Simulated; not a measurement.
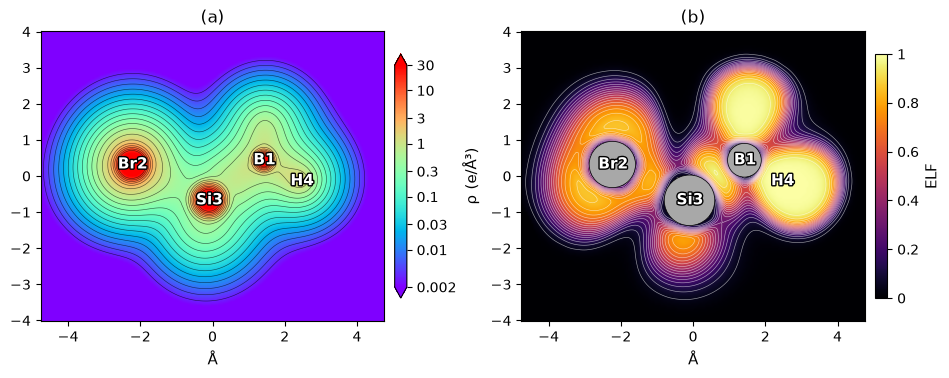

*BBrH$_{3}$Si (SMILES [BH2-]=[SiH]Br) (charge −1). (a) total electron density; (b) electron localisation function on the plane of atoms B1, Si3 and Br2. Grey discs cover the atomic cores in the ELF map.*

Geometry: PBE0-D3(BJ)/def2-SVPD.

The calculation used isolated molecule in a Gaussian basis; Kohn-Sham density functional theory, functional PBE0.

```yaml
atoms:
  - { symbol: B, position_ang: [-0.4019, 0.4276, -0.7076] }
  - { symbol: Br, position_ang: [2.9117, -1.1057, -0.4526] }
  - { symbol: Si, position_ang: [1.4050, 0.6941, -0.2498] }
  - { symbol: H, position_ang: [-1.0661, 1.4504, -0.7810] }
  - { symbol: H, position_ang: [-0.9873, -0.6325, -0.6051] }
  - { symbol: H, position_ang: [2.2143, 1.8014, -0.8707] }
```

### Describe what can be read from this map.

Atoms in the plane: B, Br, Si and H. Si–B (1.88 Å): ρ at the midpoint is about 0.87 e/Å³; the ELF peaks at about 0.95 between the atoms, as expected for a covalent bond. Si–Br (2.36 Å): ρ is about 0.6 e/Å³ halfway, with its minimum of 0.46 e/Å³ about 0.8 Å from Si; the ELF peaks at about 0.85 between the atoms (a shared but strongly polarised pair). B–H (1.22 Å): ρ is about 1.1 e/Å³ halfway; the ELF climbs to about 1 towards the hydrogen, as it does in any bond to H (a covalent bond by its length). The ELF also peaks beside Br2, away from the bonds: lone-pair regions.

The run behind this (6 atoms in its input) took 2.1 s of wall time on 2 threads of Intel Xeon 6975P-C (Granite Rapids). Launch command: `dft run input.yaml --threads 2 --pin off --max-ram 4350MiB --events-out events.jsonl --progress --plain --runs-dir runs`. The host was shared with other jobs. The program was a development build.
